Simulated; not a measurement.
## Current across vacuum gaps: Pd(100) / 4.75 Å vacuum / Pd(100) and others

The current across several gaps between the same faces, first Pd(100) / 4.75 Å vacuum / Pd(100).

Main program and level: unnamed code; plane-wave DFT, PBE, PAW files; density and current solved under bias between two reservoirs (Landauer), atoms on ideal sites; PAW set soft_1.

## 1. Set-up

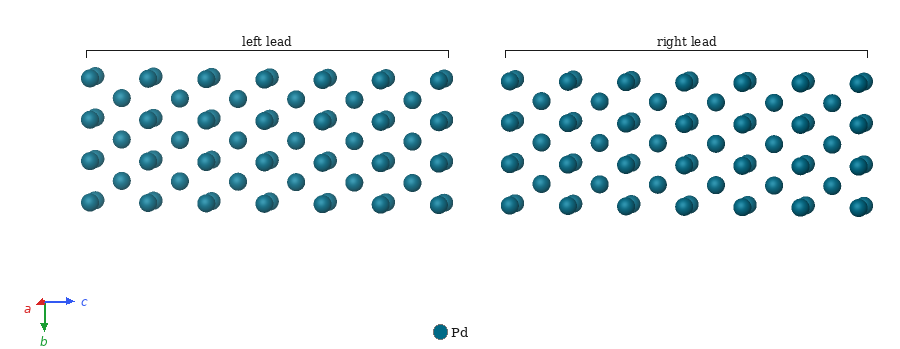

The cell as given, from the side, with the c axis across the page (palladium blue). 1×3×1 cells are drawn. Some periodic images of atoms are drawn too.

The cell holds 26 atoms: 26 Pd. Cell: a = 2.751 Å, b = 2.751 Å, c = 65.428 Å, α = 90.0°, β = 90.0°, γ = 90.0°. It derives from Pd. Regions: left lead, 13 atoms (13 Pd); right lead, 13 atoms (13 Pd). Vacuum lies along c.

## 2. Gap of 4.75 Å

The density is solved on a 7×7 mesh with one point along the slab's normal, since vacuum closes the cell; the transmission takes a finer 20×20 mesh, because tunnelling weighs small parts of the zone. The current is taken at 300 K, and the energy step of 0.036 eV resolves that Fermi function; the density is filled with the wider smearing of 0.1 eV, which the coarser mesh needs. The outer part of each lead acts as a reservoir.

Input file input.yaml:

```yaml
crystal:
  lattice:
    - [2.7505039575, 0.0, 0.0]
    - [0.0, 2.7505039575, 0.0]
    - [0.0, 0.0, 65.4276]
  atoms:
    - { symbol: Pd, position: [0.0, 0.0, 0.106988488] }
    - { symbol: Pd, position: [0.5, 0.5, 0.1367144752] }
    - { symbol: Pd, position: [0.0, 0.0, 0.1664404624] }
    - { symbol: Pd, position: [0.5, 0.5, 0.1961664496] }
    - { symbol: Pd, position: [0.0, 0.0, 0.2258924368] }
    - { symbol: Pd, position: [0.5, 0.5, 0.255618424] }
    - { symbol: Pd, position: [0.0, 0.0, 0.2853444112] }
    - { symbol: Pd, position: [0.5, 0.5, 0.3150703984] }
    - { symbol: Pd, position: [0.0, 0.0, 0.3447963856] }
    - { symbol: Pd, position: [0.5, 0.5, 0.3745223728] }
    - { symbol: Pd, position: [0.0, 0.0, 0.40424836] }
    - { symbol: Pd, position: [0.5, 0.5, 0.4339743472] }
    - { symbol: Pd, position: [0.0, 0.0, 0.4637003344] }
    - { symbol: Pd, position: [0.0, 0.0, 0.5362996656] }
    - { symbol: Pd, position: [0.5, 0.5, 0.5660256528] }
    - { symbol: Pd, position: [0.0, 0.0, 0.59575164] }
    - { symbol: Pd, position: [0.5, 0.5, 0.6254776272] }
    - { symbol: Pd, position: [0.0, 0.0, 0.6552036144] }
    - { symbol: Pd, position: [0.5, 0.5, 0.6849296016] }
    - { symbol: Pd, position: [0.0, 0.0, 0.7146555888] }
    - { symbol: Pd, position: [0.5, 0.5, 0.744381576] }
    - { symbol: Pd, position: [0.0, 0.0, 0.7741075632] }
    - { symbol: Pd, position: [0.5, 0.5, 0.8038335504] }
    - { symbol: Pd, position: [0.0, 0.0, 0.8335595376] }
    - { symbol: Pd, position: [0.5, 0.5, 0.8632855248] }
    - { symbol: Pd, position: [0.0, 0.0, 0.893011512] }
kpoints:
  mp_grid: { grid: [7, 7, 1] }
hamiltonian:
  xc: pbe
  pseudopotentials: { kind: paw, paw: { folder: soft_1 } }
scf:
  occupations: { method: fermi_dirac, width: 0.1 }
  max_iter: 80
output:
  current_voltage:
    leads: [[5, 7], [18, 20]]
    bias: [0.6]
    kmesh: [20, 20]
    de: 0.036
    electrode_ends: [12, 13]
  write_potential: true
  write_density: true
  volumetric_format: npy
  elf: true
```

Run with:

```console
> dft run input.yaml --threads 4 --pin off --max-ram 15360MiB --backend cpu --events-out ev --progress --plain --runs-dir out
```

Numbers of over 12 decimals in the logs are rounded to 6 here.

Output:

```text
Engine: dft, aarch64-unknown-linux-gnu
Pseudopotentials: kind: paw
Pseudopotential: Pd, paw, valence charge 18, recommended cutoff 420 eV (normal), soft_1/Pd.paw
Functional definition: PBE
  parameter kappa = 0.804
  parameter beta = 0.066725
  exchange = pbe_x(kappa = kappa, mu = beta*pi^2/3)
  correlation = pbe_c(beta = beta)
Crystal: 26 atoms, lattice volume = 494.978 Å³
Basis set: ecut = 420 eV, 9879 PW (Γ)
Bands: 281, of which v1, the nominal top of the filled ones, is band 234 counted from 1 (233 counted from 0)
Symmetry: 16 space group operations
Space group: P4/mmm (ITA 123), of the structure as read, at distance tolerance 7.9e-5 Å
k-points: 10 of 49
Non-local potential: Pd, projectors of the file, l = 0: 2, l = 1: 2, l = 2: 2, l = 3: 1
PAW form: soft (Blöchl's): semilocal exchange-correlation on the pseudo side does not see the compensation charge
PAW one-centre angular grid: Pd, 590 points (default); XC on 64 Gauss nodes
Initial density: superposition of atomic densities (neutral atoms: chi_scale 0, normalization atom)
Initial wavefunctions: pseudopotential atomic-orbital guess
Functional: x = pbe(κ = 0.804, μ = 0.219515), c = pbe(β = 0.066725)
SCF iter   1: F=—  HF=-181317.517784 eV  |F-HF|=—  |Δ(HF+E_count)|=         —  Δρ=1.38e-1  dr2=1.58e2  ethr=3.10e-3  ⟨swp⟩=5.3  Hψ=10855  notcnv=0  defer=139
preconditioner: auto → LDOS  [metal: Δε(μ)=0.007 eV  Ē_g=7.590 eV  σ=0.100 eV  W_gap=0.02  n_scr=180 (ndim 8)  ℏωp=26.9 eV  f_vac=0.212  D(μ)=51.07/eV (n_scr^D=632)  β→1.0]
SCF iter   2: F=—  HF=-181335.342280 eV  |F-HF|=—  |Δ(HF+E_count)|=    1.78e1  Δρ=1.85e-1  dr2=1.55e2  ethr=3.10e-3  ⟨swp⟩=3.3  Hψ=7357  notcnv=0  defer=214
SCF iter   3: F=—  HF=-181294.533848 eV  |F-HF|=—  |Δ(HF+E_count)|=    4.08e1  Δρ=3.21e-2  dr2=6.78e0  ethr=3.10e-3  ⟨swp⟩=2.2  Hψ=5836  notcnv=0  defer=284
SCF iter   4: F=—  HF=-181293.605131 eV  |F-HF|=—  |Δ(HF+E_count)|=   9.29e-1  Δρ=6.09e-3  dr2=8.16e-1  ethr=1.45e-3  ⟨swp⟩=2.5  Hψ=4217  notcnv=0  defer=276
SCF iter   5: F=—  HF=-181293.503688 eV  |F-HF|=—  |Δ(HF+E_count)|=   1.01e-1  Δρ=2.07e-3  dr2=7.68e-2  ethr=1.74e-4  ⟨swp⟩=2.1  Hψ=3904  notcnv=0  defer=276
SCF iter   6: F=—  HF=-181293.504196 eV  |F-HF|=—  |Δ(HF+E_count)|=   5.08e-4  Δρ=1.10e-3  dr2=2.85e-2  ethr=1.64e-5  ⟨swp⟩=2.0  Hψ=3824  notcnv=0  defer=276
SCF iter   7: F=—  HF=-181293.502482 eV  |F-HF|=—  |Δ(HF+E_count)|=   1.71e-3  Δρ=4.81e-4  dr2=8.32e-3  ethr=6.10e-6  ⟨swp⟩=2.1  Hψ=3301  notcnv=0  defer=276
SCF iter   8: F=—  HF=-181293.502254 eV  |F-HF|=—  |Δ(HF+E_count)|=   2.29e-4  Δρ=2.66e-4  dr2=8.38e-4  ethr=1.78e-6  ⟨swp⟩=1.2  Hψ=2789  notcnv=0  defer=276
SCF iter   9: F=—  HF=-181293.502340 eV  |F-HF|=—  |Δ(HF+E_count)|=   8.59e-5  Δρ=8.75e-5  dr2=2.85e-4  ethr=1.79e-7  ⟨swp⟩=2.1  Hψ=3664  notcnv=0  defer=276
SCF iter  10: F=—  HF=-181293.502309 eV  |F-HF|=—  |Δ(HF+E_count)|=   3.04e-5  Δρ=3.53e-5  dr2=2.88e-5  ethr=6.10e-8  ⟨swp⟩=1.2  Hψ=2638  notcnv=0  defer=276
SCF iter  11: F=—  HF=-181293.501818 eV  |F-HF|=—  |Δ(HF+E_count)|=   4.92e-4  Δρ=1.80e-5  dr2=3.74e-6  ethr=6.16e-9  ⟨swp⟩=2.1  Hψ=3902  notcnv=0  defer=276
SCF iter  12: F=—  HF=-181293.501817 eV  |F-HF|=—  |Δ(HF+E_count)|=   1.63e-7  Δρ=7.28e-6  dr2=1.24e-6  ethr=8.00e-10  ⟨swp⟩=2.1  Hψ=3667  notcnv=0  defer=276
SCF iter  13: F=—  HF=-181293.501817 eV  |F-HF|=—  |Δ(HF+E_count)|=   3.96e-8  Δρ=3.49e-6  dr2=1.82e-7  ethr=2.65e-10  ⟨swp⟩=1.3  Hψ=2830  notcnv=0  defer=276
SCF iter  14: F=-181293.501817 eV  HF=-181293.501817 eV  |F-HF|=4.64e-8  |Δ(HF+E_count)|=   9.72e-9  Δρ=1.96e-6  dr2=4.91e-8  ethr=2.14e-11  ⟨swp⟩=12.5  Hψ=10611  notcnv=0
SCF 1 converged in 14 iterations: F = -181293.501817 eV  dr2 = 4.91e-8
  greatest PAW one-centre occupation: 0.999 electrons in one spin orbital (limit 2), on the Pd atom at site 25 (counted from 0), in its partial waves of l = 0
bias +0 V, iteration  1: dr2 3.14e-1 eV, mean Fermi level 14.1070 eV
bias +0 V, iteration  2: dr2 1.12e-2 eV, mean Fermi level 14.1048 eV
bias +0 V, iteration  3: dr2 6.16e-3 eV, mean Fermi level 14.1074 eV
bias +0 V, iteration  4: dr2 7.44e-4 eV, mean Fermi level 14.1062 eV
bias +0 V, iteration  5: dr2 2.06e-4 eV, mean Fermi level 14.1068 eV
bias +0 V, iteration  6: dr2 1.59e-5 eV, mean Fermi level 14.1068 eV
bias +0 V, iteration  7: dr2 4.05e-6 eV, mean Fermi level 14.1067 eV
bias +0 V, iteration  8: dr2 1.03e-6 eV, mean Fermi level 14.1067 eV
bias +0 V, iteration  9: dr2 1.25e-7 eV, mean Fermi level 14.1067 eV
bias +0 V, iteration 10: dr2 2.01e-8 eV, mean Fermi level 14.1067 eV
bias +0.6 V, iteration  1: dr2 2.92e3 eV, mean Fermi level 14.2128 eV
bias +0.6 V, iteration  2: dr2 1.17e3 eV, mean Fermi level 14.1150 eV
bias +0.6 V, iteration  3: dr2 1.34e1 eV, mean Fermi level 14.1170 eV
bias +0.6 V, iteration  4: dr2 1.66e1 eV, mean Fermi level 14.1083 eV
bias +0.6 V, iteration  5: dr2 2.16e0 eV, mean Fermi level 14.1062 eV
bias +0.6 V, iteration  6: dr2 7.44e-1 eV, mean Fermi level 14.1053 eV
bias +0.6 V, iteration  7: dr2 5.46e-1 eV, mean Fermi level 14.1055 eV
bias +0.6 V, iteration  8: dr2 1.66e-1 eV, mean Fermi level 14.1058 eV
bias +0.6 V, iteration  9: dr2 1.41e-3 eV, mean Fermi level 14.1063 eV
bias +0.6 V, iteration 10: dr2 1.95e-3 eV, mean Fermi level 14.1063 eV
bias +0.6 V, iteration 11: dr2 9.73e-4 eV, mean Fermi level 14.1065 eV
bias +0.6 V, iteration 12: dr2 9.45e-5 eV, mean Fermi level 14.1066 eV
bias +0.6 V, iteration 13: dr2 6.61e-5 eV, mean Fermi level 14.1064 eV
bias +0.6 V, iteration 14: dr2 2.45e-5 eV, mean Fermi level 14.1064 eV
bias +0.6 V, iteration 15: dr2 6.69e-6 eV, mean Fermi level 14.1064 eV
bias +0.6 V, iteration 16: dr2 1.38e-6 eV, mean Fermi level 14.1064 eV
bias +0.6 V, iteration 17: dr2 1.91e-7 eV, mean Fermi level 14.1064 eV
bias +0.6 V, iteration 18: dr2 9.57e-8 eV, mean Fermi level 14.1064 eV
transmission: 271 of 2706 steps passed
transmission: 545 of 2706 steps passed
[...]
transmission: 2706 of 2706 steps passed
WARN: The output density's exchange-correlation potential varies sharply where the density is thin. Do not read a vacuum level from v_tot or v_xc, or from such a field of the output density. On a cell that repeats whose density bears no net charge and no dipole along the vacuum's axis use v_es (v_loc + v_h of the components); under efield.dipole_correction with no amplitude use v_es + v_field, which holds any externa [...]
SCF converged after 14 iterations
Free energy (F): -181293.501817 eV
Harris-Foulkes:  -181293.501817 eV  (|F-HF|=4.64e-8)
Internal energy: -181291.836974 eV  (E = F + TS)
E sigma→0 (E₀):  -181292.669396 eV
Entropy (-TS):   -1.664844 eV (-64.032 meV/atom)
Fermi energy:    14.103001 eV
--- Per-component energies (eV) ---
  E_band       = -6199.646680
  E_kinetic    = 11670.647635
  E_local      = -849236.269405  (includes V_loc(G=0)·N_el)
  E_nonlocal   = 9640.640557
  E_hartree    = 418687.610349
  E_xc         = -3600.840396
  E_vxc        = -4553.608468  (∫ρ·V_xc dr)
  E_paw        = -99084.788259  (= ΣΔE_a)
  E_vpaw       = -11096.335326  (= ΣTr[D̂ρ^β])
  E_aug_tail   = 0.006263  (compensation charges beyond the density's cutoff)
  E_ewald      = 330631.156282
  E_smearing   = -1.664844  (= −TS)
  E_closure    = -0.000000  (closes the sum)
  Σ components = -181293.501817   (vs F -181293.501817, Δ=0.00e0)
--- Band table (eV; the first three rows and the last of 10) ---
  k-point 0: bands = [... 230 lower, 13.7605, 13.7605, 13.8778, 13.8778, 13.9667, 13.9667, 14.0167, 14.0167, ... 43 higher]
  k-point 1: bands = [... 230 lower, 13.5419, 13.5556, 13.7003, 13.7003, 13.7759, 13.7762, 13.8668, 13.8673, ... 43 higher]
  k-point 2: bands = [... 230 lower, 13.6920, 13.6924, 13.8370, 13.8371, 13.8886, 13.8889, 13.9678, 13.9679, ... 43 higher]
  k-point 9: bands = [... 230 lower, 14.4451, 14.4451, 14.4550, 14.4550, 16.5421, 16.5462, 17.0929, 17.1049, ... 43 higher]
--- Current–voltage curve ---
  leads      : [5, 7] from 7.00 to 30.34 and [18, 20] from 35.09 to 58.43 Å, reservoirs outside 21.85 and 43.58
  electrodes : end at 30.34 and 35.09 Å
  density    : 315 bands, filled at a thermal energy of 1.000e-1 eV; current at 300 K
  bias (V)   current (A)   every other point   every other energy   edges, levels   drop (V)   electrons moved   misfit (meV)   iterations
        +0      0.0000e0            0.0000e0             0.0000e0        0.0000e0     +0.000            0.00e0           39.2   10
      +0.6     4.4819e-6           4.3730e-6            4.4718e-6       1.2268e-7     +0.586           1.03e-2           40.8   18
  At 0 V the conductance is 7.4364e-6 S, 9.8297e13 S/m².
```

It took 12 min on 4 threads of Arm Neoverse V1, shared host; peak memory 4.8 GiB; 41 min of CPU time.

The column dr2 measures how far the density is from self-consistency, as an energy; F and HF (Harris–Foulkes) agree once it is small.

Numbers from this step:

```yaml
free_energy: -181293.5018 eV
energy_at_zero_smearing: -181292.6694 eV
fermi_energy: 14.10 eV
conductance_at_0_v: 9.83e13 S/m²
conductance_at_0_v_per_cell: 0.09598 G₀
current_at_0p6_v: 4.48e-6 A
voltage_drop_at_0p6_v: 0.5855 V
cell_area: 7.565 Å²
i_v_at_the_lowest_positive_bias_per_cell: 0.09641 G₀
```

Cell area 7.565 Å². Table of current through one cell, I by bias:

```
bias (V)  current through one cell, I (μA)
   0.000                                 0
   0.600                              4.48
```

Curves for up to five of the biases; the window between the two Fermi levels is ±V/2. Transmission per spin, zone mean against energy, zero at the mean Fermi level; read off at these points:

```
energy (eV)     0 V   0.6 V
     -0.576       -   0.118
     -0.432       -   0.115
     -0.324       -   0.110
     -0.252   0.152   0.119
     -0.180   0.125   0.102
     -0.072   0.104   0.105
      0.000  0.0869  0.0957
      0.036  0.0922  0.0952
      0.072  0.0892  0.0935
      0.180  0.0884  0.0935
      0.324       -  0.0901
      0.432       -  0.0916
      0.576       -  0.0926
```

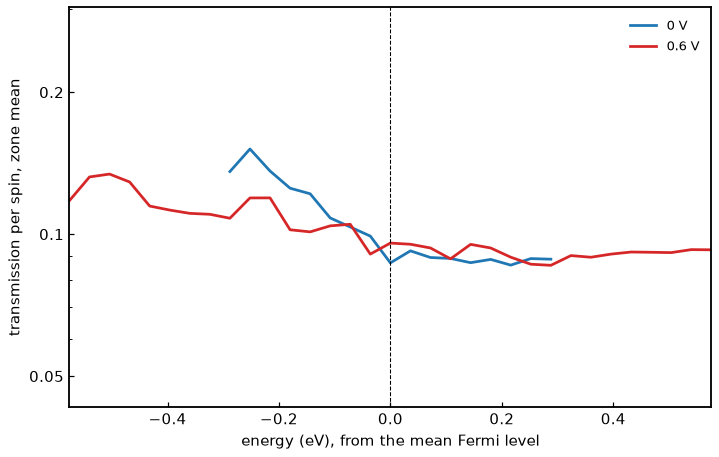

Transmission per spin, zone mean against energy.

Open channels of the leads at 0 V, zone mean against energy, zero at the Fermi level:

```
energy (eV)  channels left  channels right
     -0.288           2.31            2.31
     -0.252           2.32            2.32
     -0.216           2.38            2.38
     -0.180           2.49            2.49
     -0.144           2.38            2.38
     -0.108            2.1             2.1
     -0.072           1.86            1.86
     -0.036           1.59            1.59
      0.000           1.40            1.40
      0.036           1.23            1.23
      0.072           1.13            1.13
      0.108           1.08            1.08
      0.144          0.912           0.912
      0.180          0.902           0.902
      0.216          0.912           0.912
      0.252          0.723           0.723
      0.288          0.623           0.623
```

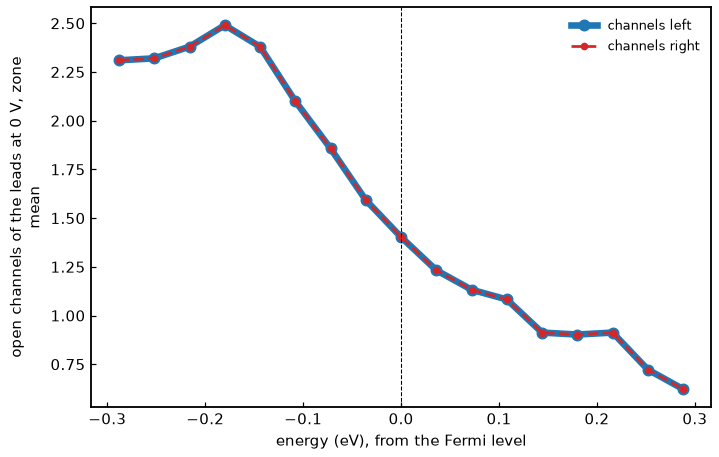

Open channels of the leads at 0 V, zone mean, plotted against energy.

The Hartree potential energy less that at 0 V, planar mean, 0.6 V by z:

```
z (Å)  Hartree potential energy less that at 0 V, planar mean, 0.6 V (eV)
    0                                                             0.00159
    5                                                               0.269
   10                                                               0.299
   15                                                               0.297
   20                                                               0.291
   25                                                               0.293
   30                                                               0.288
   35                                                              -0.294
   40                                                              -0.291
   45                                                              -0.296
   50                                                              -0.295
   55                                                              -0.299
   60                                                              -0.284
   65                                                             -0.0218
```

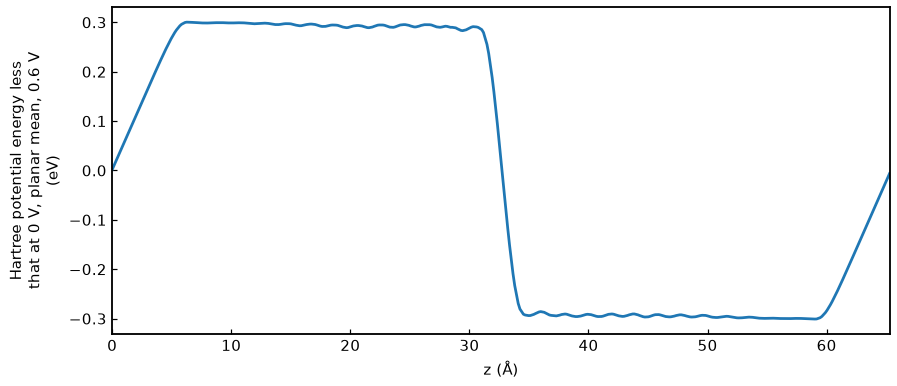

Hartree potential energy less that at 0 V, planar mean, 0.6 V, plotted against z.

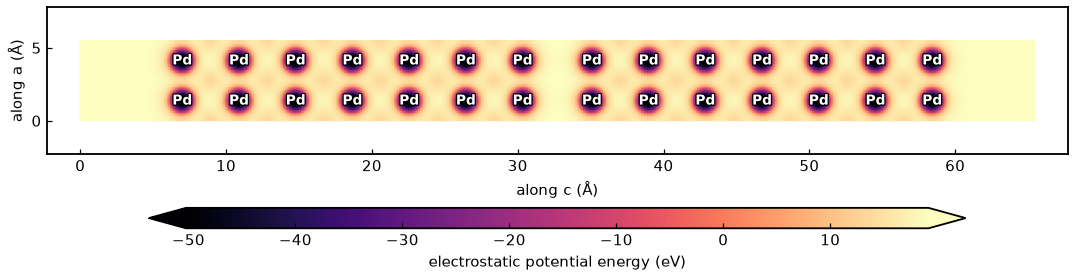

Electrostatic potential energy in the ca plane at fractional y = 0.000, with atoms of Pd within 0.2 Å of it. With pseudopotentials it is smooth inside the atoms' cores, unlike the true potential. The map starts off the cell's origin, so that atoms lie inside it.

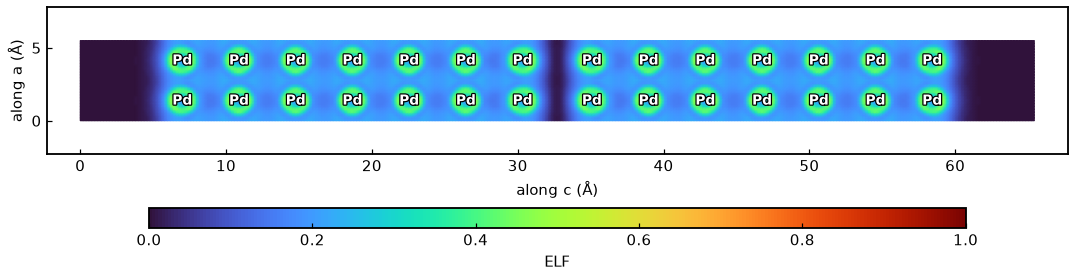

ELF in the ca plane at fractional y = 0.000, with atoms of Pd within 0.2 Å of it. It is the smooth field of the valence electrons, not physical close to the nuclei. The map starts off the cell's origin, so that atoms lie inside it.

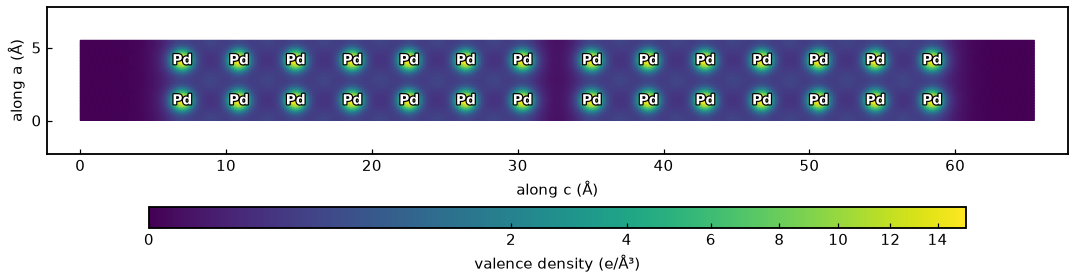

Valence density in the ca plane at fractional y = 0.000, with atoms of Pd within 0.2 Å of it. It is the smooth field of the valence electrons, not physical close to the nuclei. The map starts off the cell's origin, so that atoms lie inside it. The colour scale is stretched toward low values.

I/V at 0.6 V is 0.09641 G0 per cell.

By hand: at 0.6 V the transmission averages 0.0984 per spin between −V/2 and V/2, so I ≈ G0 T V = 7.748×10⁻⁵ S × 0.0984 × 0.6 V = 4.6e-6 A, against 4.5e-6 A from the program's sum.

(Part 1 of 2 ends here.)

[Logs are printed without paths, hosts, clocks, repeated set-up lines and the standing remarks that a program may print on its own settings, such as how far it seeks lower states.]

[Hosts, paths, dates, database ids (printed as entryN), source tags and the programs' standing remarks are cut or masked in the printed files.]
